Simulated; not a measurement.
CH₆AlN: geometry relaxation

The run: geometry relaxation of CH₆AlN. Method and program: UKS PBE/def2-SVPD.

The input holds or restrains some coordinates. It belongs to a series of runs on one base structure; here: pulled along the bonds that form and break, towards end B.

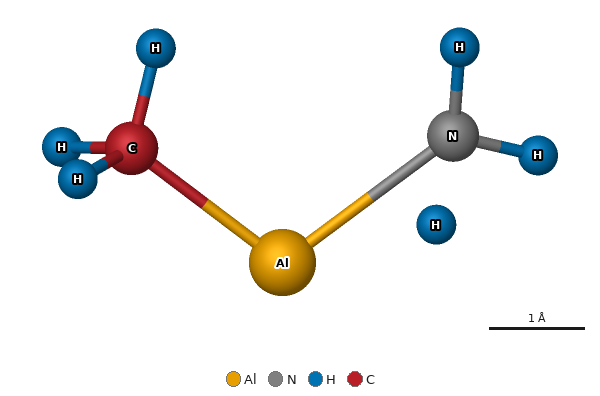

Fig. 1: The input geometry (ball-and-stick view, seen at a tilt). Sticks mark near contacts. Bond lengths as drawn: Al–C 2.02 Å, Al–N 2.24 Å, C–H 1.10 Å and H–N 1.02 Å.

Input
```yaml
crystal:
  periodic: [false, false, false]
  atoms:
    - { symbol: Al, position_ang: [-0.4079, -0.27, -1.1358] }
    - { symbol: "N", position_ang: [-0.5273, -1.4927, 0.7415] }
    - { symbol: H, position_ang: [-1.6486, -0.9017, 0.3033] }
    - { symbol: C, position_ang: [0.7319, 1.326, -0.6624] }
    - { symbol: H, position_ang: [-0.7229, -2.4888, 0.7513] }
    - { symbol: H, position_ang: [-0.3129, -1.2166, 1.6978] }
    - { symbol: H, position_ang: [1.6295, 1.4461, -1.2885] }
    - { symbol: H, position_ang: [1.0923, 1.3349, 0.3756] }
    - { symbol: H, position_ang: [0.1656, 2.2628, -0.7828] }
magnetization:
  spin_polarized: true
basis:
  gaussian: { orbitals: def2-SVPD }
hamiltonian:
  xc: pbe
relax:
  f_tol: 0.15
  max_steps: 25
  restrain:
    - { distance: [2, 1], at: 1.02, k: 30.0 }
    - { distance: [0, 1], at: 3.22, k: 30.0 }
    - { distance: [0, 2], at: 2.82, k: 30.0 }
```

Launch command:
```bash
dft run input.yaml --threads 4 --pin off --max-ram 5120MiB --backend cpu --events-out ev --progress --plain --runs-dir out
```

The program's output
```
The last accepted step is kept in [file] (removed where the run ends without a failure and the disk answers)
Engine: dft, aarch64-unknown-linux-gnu
Functional definition: PBE
  parameter kappa = 0.804
  parameter beta = 0.06672455060314922
  exchange = pbe_x(kappa = kappa, mu = beta*pi^2/3)
  correlation = pbe_c(beta = beta)
957 factors; their error is unknown
mean field evaluation 1: about -9194.1957 eV, gradient 5.6e1 eV
mean field evaluation 2: about -9136.7885 eV, gradient 1.0e2 eV
mean field evaluation 4: about -9206.5494 eV, gradient 1.9e1 eV
mean field evaluation 8: about -9209.0934 eV, gradient 2.1e-1 eV
mean field evaluation 16: about -9209.0380 eV, gradient 3.0e-4 eV
mean field evaluation 32: about -9208.5568 eV, gradient 2.8e0 eV
mean field -9209.03804285 eV, -338.4259059645 hartree, gradient 2.3e-6 eV, S^2 0.000000; 2 other end points of the search recorded, 0 dependent functions left out
the calculation of the forces begins
reference -9209.03809735 eV, -338.4259079673 hartree; 16, 16 occupied and 96, 96 virtual orbitals, 957 factors
relax step   1: F+E_penalty+E_count = -9209.03804285 eV  Δ(F+E_penalty+E_count) = +0.000e0 eV  max|allowed force component| = 2.261e0 eV/Å  E_restraint = 25.87705947 eV  max|allowed force component, restraints' pulls added| = 4.212e1 eV/Å  Δτ_max = 0.0000 Å  (63 SCF iters, accepted)
  distance H 2 - N 1 = 1.3411 Å
  distance Al 0 - N 1 = 2.2435 Å
  distance Al 0 - H 2 = 2.0023 Å
these checks for a lower state are left out or cut short: starts, cluster_reference, orbital_swaps, neighbouring_geometries, increment
957 factors; their error is unknown
mean field -9209.12967335 eV, -338.4292733231 hartree, gradient 1.6e-5 eV, S^2 0.000000; 0 other end points of the search recorded, 0 dependent functions left out
[... from here on the field's lines of each further geometry are left out, up to the last ...]
relax step   2: F+E_penalty+E_count = -9209.12967335 eV  Δ(F+E_penalty+E_count) = -9.163e-2 eV  max|allowed force component| = 3.316e0 eV/Å  E_restraint = 13.27517419 eV  max|allowed force component, restraints' pulls added| = 3.032e1 eV/Å  Δτ_max = 0.1950 Å  (40 SCF iters, accepted)
relax step   3: F+E_penalty+E_count = -9209.47220904 eV  Δ(F+E_penalty+E_count) = -3.425e-1 eV  max|allowed force component| = 3.426e0 eV/Å  E_restraint = 4.70351100 eV  max|allowed force component, restraints' pulls added| = 1.830e1 eV/Å  Δτ_max = 0.1949 Å  (37 SCF iters, accepted)
relax step   4: F+E_penalty+E_count = -9209.73946962 eV  Δ(F+E_penalty+E_count) = -2.673e-1 eV  max|allowed force component| = 1.186e0 eV/Å  E_restraint = 0.57604696 eV  max|allowed force component, restraints' pulls added| = 5.766e0 eV/Å  Δτ_max = 0.1949 Å  (37 SCF iters, accepted)
relax step   5: F+E_penalty+E_count = -9209.73658469 eV  Δ(F+E_penalty+E_count) = +2.885e-3 eV  max|allowed force component| = 1.048e0 eV/Å  E_restraint = 0.00936364 eV  max|allowed force component, restraints' pulls added| = 5.651e-1 eV/Å  Δτ_max = 0.1935 Å  (33 SCF iters, accepted)
relax step   6: F+E_penalty+E_count = -9209.81610225 eV  Δ(F+E_penalty+E_count) = -7.952e-2 eV  max|allowed force component| = 5.023e-1 eV/Å  E_restraint = 0.00484908 eV  max|allowed force component, restraints' pulls added| = 3.171e-1 eV/Å  Δτ_max = 0.2000 Å  (33 SCF iters, accepted)
relax step   7: F+E_penalty+E_count = -9209.82029745 eV  Δ(F+E_penalty+E_count) = -4.195e-3 eV  max|allowed force component| = 1.386e0 eV/Å  E_restraint = 0.00342028 eV  max|allowed force component, restraints' pulls added| = 1.386e0 eV/Å  Δτ_max = 0.1943 Å  (33 SCF iters, accepted)
relax step   8: F+E_penalty+E_count = -9209.85638554 eV  Δ(F+E_penalty+E_count) = -3.609e-2 eV  max|allowed force component| = 5.773e-1 eV/Å  E_restraint = 0.00360557 eV  max|allowed force component, restraints' pulls added| = 3.789e-1 eV/Å  Δτ_max = 0.2000 Å  (33 SCF iters, accepted)
relax step   9: F+E_penalty+E_count = -9209.86697885 eV  Δ(F+E_penalty+E_count) = -1.059e-2 eV  max|allowed force component| = 1.804e-1 eV/Å  E_restraint = 0.00296600 eV  max|allowed force component, restraints' pulls added| = 6.581e-2 eV/Å  Δτ_max = 0.1316 Å  (33 SCF iters, accepted)
relax step  10: F+E_penalty+E_count = -9209.86038808 eV  Δ(F+E_penalty+E_count) = +6.591e-3 eV  max|allowed force component| = 8.404e-1 eV/Å  E_restraint = 0.02900571 eV  max|allowed force component, restraints' pulls added| = 1.504e0 eV/Å  Δτ_max = 0.1980 Å  (33 SCF iters, rejected (line search))
the calculation of the forces begins
reference -9209.86711274 eV, -338.4563737210 hartree; 16, 16 occupied and 96, 96 virtual orbitals, 957 factors
relax step  11: F+E_penalty+E_count = -9209.86706297 eV  Δ(F+E_penalty+E_count) = -8.412e-5 eV  max|allowed force component| = 2.283e-1 eV/Å  E_restraint = 0.00161959 eV  max|allowed force component, restraints' pulls added| = 8.722e-2 eV/Å  Δτ_max = 0.0964 Å  (33 SCF iters, accepted)
  distance H 2 - N 1 = 1.0234 Å
  distance Al 0 - N 1 = 3.2127 Å
  distance Al 0 - H 2 = 2.8266 Å
957 factors; their error is unknown
mean field evaluation 128: about -9209.7130 eV, gradient 1.4e0 eV
```

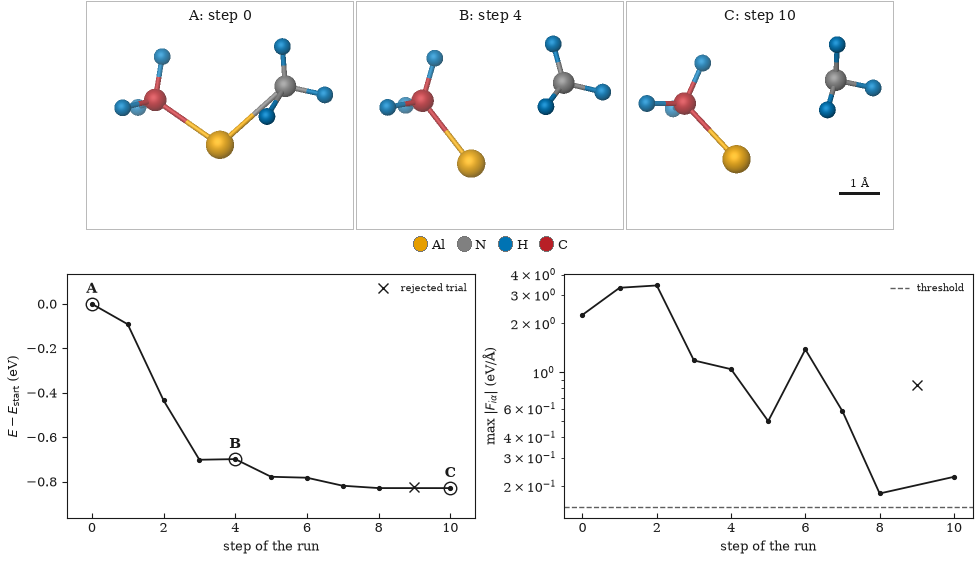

Fig. 2: Frames of the restrained relaxation (ball-and-stick view, seen at a tilt) above the curves, on which the letters mark them (the first geometry is step 0 here and step 1 in the log).

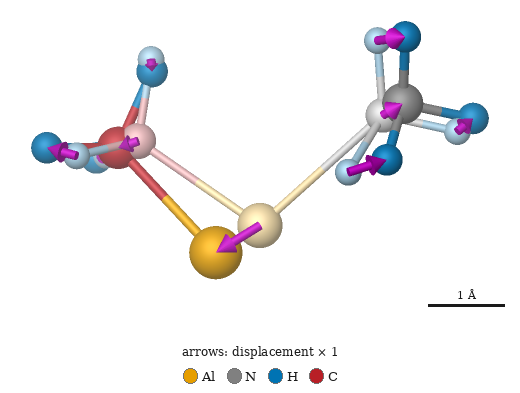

Fig. 3: Start (faint) and end (solid) with the displacements as pink arrows, at true length (ball-and-stick view, seen at a tilt). The two geometries are laid on each other by the best rigid fit. The atom that moves furthest after the best rigid fit is Al1 (0.70 Å). Largest moves by element: Al 0.70 Å, H 0.59 Å, N 0.34 Å, C 0.29 Å. Among the contacts that change: Al1–N2 2.244 → 3.213 Å, N2–H3 1.341 → 1.023 Å, C4–H7 1.101 → 1.113 Å, N2–H5 1.015 → 1.025 Å. New bonds form: N2–H3 (1.34 → 1.02 Å). Bonds break: Al1–N2 (2.24 → 3.21 Å). Among the angles that change: Al1–C4–H8 114.4° → 110.2°, H3–N2–H6 111.3° → 108.3°, H8–C4–H9 105.4° → 107.6°. Over 10 geometry steps the energy falls by 0.829 eV. The largest force component goes from 2.3 to 0.23 eV/Å. The line search rejected the trial step at point 9 (counted from 0) and went back. (Atoms are counted from 1 in the order of the input.)

```
mean field -9209.86706297 eV, -338.4563718919 hartree, gradient 1.2e-5 eV, S^2 0.000000; 2 other end points of the search recorded, 0 dependent functions left out
the calculation of the forces begins
reference -9209.86711274 eV, -338.4563737210 hartree; 16, 16 occupied and 96, 96 virtual orbitals, 957 factors
Total energy: -9209.86711274 eV, -338.4563737210 hartree
Atom 0 at    -0.531918     0.235789    -1.571542 Å, force     0.038450    -0.038518     0.071674 eV/Å
Atom 1 at    -0.665859    -1.664432     1.015532 Å, force     0.140457     0.105222    -0.211096 eV/Å
Atom 2 at    -1.514453    -1.418741     0.498953 Å, force    -0.228344    -0.028623     0.050633 eV/Å
Atom 3 at     0.814471     1.537153    -0.841280 Å, force    -0.011546    -0.003196    -0.015433 eV/Å
Atom 4 at    -0.573770    -2.683007     0.949862 Å, force     0.056460    -0.001293     0.039716 eV/Å
Atom 5 at    -0.803987    -1.414075     1.998777 Å, force    -0.021957    -0.015811     0.031255 eV/Å
Atom 6 at     1.784988     1.511870    -1.385675 Å, force     0.006783    -0.018098    -0.004354 eV/Å
Atom 7 at     1.035756     1.304675     0.223609 Å, force     0.021228     0.038858     0.016958 eV/Å
Atom 8 at     0.454471     2.590768    -0.888236 Å, force    -0.001530    -0.038541     0.020644 eV/Å
Dipole moment:    -0.093928    -0.172948     0.310359 e Å
```

Trajectory as extended XYZ (Å, eV, eV/Å), 11 frames, from step=1 to step=11
```
9
Properties=species:S:1:pos:R:3:forces:R:3 step=1 energy=-9209.03804
Al   -0.4079   -0.2700   -1.1358   -0.0445  -0.0341   0.0214
N    -0.5273   -1.4927    0.7415   -2.0438   2.1918  -1.5429
H    -1.6486   -0.9017    0.3033    2.2608  -1.7106   1.0146
C     0.7319    1.3260   -0.6624   -0.0713  -0.3508   0.1482
H    -0.7229   -2.4888    0.7513   -0.3876  -0.5222  -0.2860
H    -0.3129   -1.2166    1.6978    0.1889   0.3364   0.6118
H     1.6295    1.4461   -1.2885    0.2568  -0.0689  -0.2870
H     1.0923    1.3349    0.3756    0.1537  -0.0814   0.4621
H     0.1656    2.2628   -0.7828   -0.3132   0.2398  -0.1421
9
Properties=species:S:1:pos:R:3:forces:R:3 step=2 energy=-9209.12967
Al   -0.3482   -0.1829   -1.2997   -0.3781  -0.6304  -0.0355
N    -0.5786   -1.5168    0.8024   -3.0900   3.1631  -3.2484
H    -1.6599   -0.9588    0.3896    3.3161  -2.0366   1.5989
C     0.7352    1.3295   -0.6621    0.1661   0.0976   0.3235
H    -0.7262   -2.4996    0.7538   -0.3946  -1.3342  -0.0749
H    -0.3108   -1.2159    1.7112    0.1742   0.4966   1.4822
H     1.6314    1.4464   -1.2898    0.3372   0.0485  -0.2913
H     1.0928    1.3338    0.3782    0.1056  -0.1109   0.3776
H     0.1642    2.2642   -0.7835   -0.2366   0.3061  -0.1321
9
Properties=species:S:1:pos:R:3:forces:R:3 step=3 energy=-9209.47221
Al   -0.2966   -0.0972   -1.4670   -0.4814  -0.8865  -0.1462
N    -0.6568   -1.5351    0.8612   -3.1353   3.0049  -3.4259
H    -1.6348   -1.0229    0.4795    3.0331  -1.8123   1.7042
C     0.7379    1.3332   -0.6598    0.2789   0.3748   0.3718
H    -0.7299   -2.5147    0.7539   -0.2068  -1.5088   0.0076
H    -0.3107   -1.2107    1.7269    0.2495   0.4993   1.5206
H     1.6342    1.4477   -1.2916    0.3564   0.1391  -0.2486
H     1.0933    1.3325    0.3812    0.0620  -0.1527   0.3274
H     0.1630    2.2671   -0.7843   -0.1564   0.3422  -0.1109
9
Properties=species:S:1:pos:R:3:forces:R:3 step=4 energy=-9209.73947
Al   -0.2606   -0.0175   -1.6412   -0.3415  -0.7053   0.0115
N    -0.7522   -1.5529    0.9216    0.0318   0.5641  -1.1856
H    -1.5844   -1.0830    0.5619    0.0062  -0.1488   0.5235
C     0.7421    1.3406   -0.6565    0.1718   0.2824   0.1434
H    -0.7340   -2.5457    0.7525   -0.0195  -0.3758   0.1605
H    -0.3082   -1.1977    1.7542   -0.0886   0.0561   0.3168
H     1.6413    1.4529   -1.2939    0.2970   0.2028  -0.1352
H     1.0933    1.3281    0.3871    0.0003  -0.1925   0.2320
H     0.1626    2.2752   -0.7857   -0.0574   0.3170  -0.0668
9
Properties=species:S:1:pos:R:3:forces:R:3 step=5 energy=-9209.73659
Al   -0.3103    0.0470   -1.7501   -0.0324  -0.2463   0.2025
N    -0.7393   -1.6200    0.9469    0.1907  -0.2346  -1.0476
H    -1.5179   -1.1011    0.5426   -0.1015  -0.1798   0.4287
C     0.7392    1.3859   -0.6951    0.1871   0.2412  -0.1062
H    -0.8193   -2.6405    0.8980   -0.0658   0.4579   0.1808
H    -0.2882   -1.2260    1.7594   -0.0835   0.0507   0.2984
H     1.6991    1.5008   -1.2613   -0.0181   0.0145   0.1042
H     1.0101    1.2831    0.3795   -0.1017  -0.0941  -0.1299
H     0.2263    2.3708   -0.8198    0.0251  -0.0096   0.0692
9
Properties=species:S:1:pos:R:3:forces:R:3 step=6 energy=-9209.81610
Al   -0.3328    0.0731   -1.7279   -0.0026  -0.1686   0.1459
N    -0.6871   -1.6577    0.9466    0.4085   0.1019  -0.5023
H    -1.4735   -1.1266    0.5677   -0.1884  -0.1781   0.3249
C     0.7610    1.4435   -0.7516    0.0846   0.1029  -0.0777
H    -0.8551   -2.6670    0.9053   -0.0856   0.2298   0.0964
H    -0.4036   -1.3407    1.8756   -0.1926  -0.0592  -0.0312
H     1.7383    1.5410   -1.2844   -0.0112   0.0168   0.0773
H     0.9881    1.2977    0.3270   -0.0367  -0.0474  -0.0700
H     0.2645    2.4368   -0.8582    0.0241   0.0018   0.0367
9
Properties=species:S:1:pos:R:3:forces:R:3 step=7 energy=-9209.82030
Al   -0.3819    0.1079   -1.7244    0.0679  -0.0584   0.1415
N    -0.6233   -1.6572    0.9502    0.3275   0.4932   1.2447
H    -1.4379   -1.1603    0.5783   -0.2442  -0.0969   0.0998
C     0.7744    1.4734   -0.7983    0.0020   0.0030  -0.0231
H    -0.8214   -2.6606    0.8956   -0.0516  -0.0204  -0.0502
H    -0.5506   -1.4097    1.9824   -0.0956  -0.3072  -1.3856
H     1.7669    1.5594   -1.2998   -0.0184   0.0091   0.0383
H     0.9695    1.2643    0.2780   -0.0196  -0.0042  -0.0815
H     0.3041    2.4827   -0.8619    0.0320  -0.0182   0.0162
9
Properties=species:S:1:pos:R:3:forces:R:3 step=8 energy=-9209.85639
Al   -0.4709    0.1552   -1.6971    0.0764  -0.0567   0.1364
N    -0.6188   -1.5863    0.9937    0.0116  -0.1664  -0.5773
H    -1.4761   -1.2333    0.5521   -0.1171  -0.0620   0.1599
C     0.7764    1.4602   -0.8140    0.0175   0.0374  -0.0006
H    -0.6328   -2.6076    0.8556    0.0495   0.2250   0.0813
H    -0.6722   -1.3952    1.9932   -0.0239   0.0389   0.2361
H     1.7763    1.5138   -1.3007   -0.0049  -0.0100  -0.0213
H     0.9557    1.1988    0.2524   -0.0176  -0.0017  -0.0183
H     0.3620    2.4944   -0.8353    0.0086  -0.0046   0.0039
9
Properties=species:S:1:pos:R:3:forces:R:3 step=9 energy=-9209.86698
Al   -0.5362    0.2210   -1.6318    0.0736  -0.0533   0.1378
N    -0.6489   -1.6032    1.0053    0.1179   0.1272  -0.1469
H    -1.5079   -1.3524    0.5060   -0.1804  -0.1334   0.0723
C     0.7974    1.4872   -0.8219   -0.0001   0.0249  -0.0125
H    -0.5219   -2.6153    0.9048   -0.0136   0.0145  -0.0326
H    -0.7906   -1.4031    2.0002    0.0006   0.0281   0.0059
H     1.7739    1.4883   -1.3572   -0.0071  -0.0004  -0.0021
H     1.0119    1.2416    0.2415   -0.0061  -0.0123  -0.0173
H     0.4220    2.5358   -0.8470    0.0152   0.0046  -0.0047
9
Properties=species:S:1:pos:R:3:forces:R:3 step=10 energy=-9209.86039 accepted=F
Al   -0.6210    0.3112   -1.5282    0.1163  -0.0009   0.1497
N    -0.6929   -1.6345    1.0318   -0.3463  -0.3662  -0.3971
H    -1.5508   -1.5347    0.4417    0.5193  -0.2435   0.5226
C     0.8276    1.5360   -0.8410    0.0471   0.0054  -0.0841
H    -0.3867   -2.6343    0.9759   -0.3152   0.8404   0.1052
H    -0.9502   -1.4136    2.0086    0.0882  -0.1716  -0.3452
H     1.7736    1.4638   -1.4347   -0.1501   0.0111   0.0955
H     1.0866    1.2992    0.2156    0.0087   0.0054  -0.0372
H     0.5135    2.6069   -0.8698    0.0322  -0.0801  -0.0095
9
Properties=species:S:1:pos:R:3:forces:R:3 step=11 energy=-9209.86706
Al   -0.5319    0.2358   -1.5715    0.0384  -0.0385   0.0717
N    -0.6659   -1.6644    1.0155    0.1405   0.1052  -0.2111
H    -1.5145   -1.4187    0.4990   -0.2283  -0.0286   0.0506
C     0.8145    1.5372   -0.8413   -0.0115  -0.0032  -0.0154
H    -0.5738   -2.6830    0.9499    0.0565  -0.0013   0.0397
H    -0.8040   -1.4141    1.9988   -0.0220  -0.0158   0.0313
H     1.7850    1.5119   -1.3857    0.0068  -0.0181  -0.0044
H     1.0358    1.3047    0.2236    0.0212   0.0389   0.0170
H     0.4545    2.5908   -0.8882   -0.0015  -0.0385   0.0206
```

Key numbers

| quantity | value |
| --- | --- |
| outcome | converged under the restraints of the input |
| total energy | −9209.8671 eV |
| mean-field energy | −9209.8671 eV |
| largest force (length of the vector) at the end, held atoms and coordinates included | 0.275 eV/Å |
| hardware | 4 threads of Arm Neoverse N1, 16 GiB of memory available, shared host |
| wall time | 28 s (CPU time 1.7 min) |
| peak memory | 0.17 GiB |
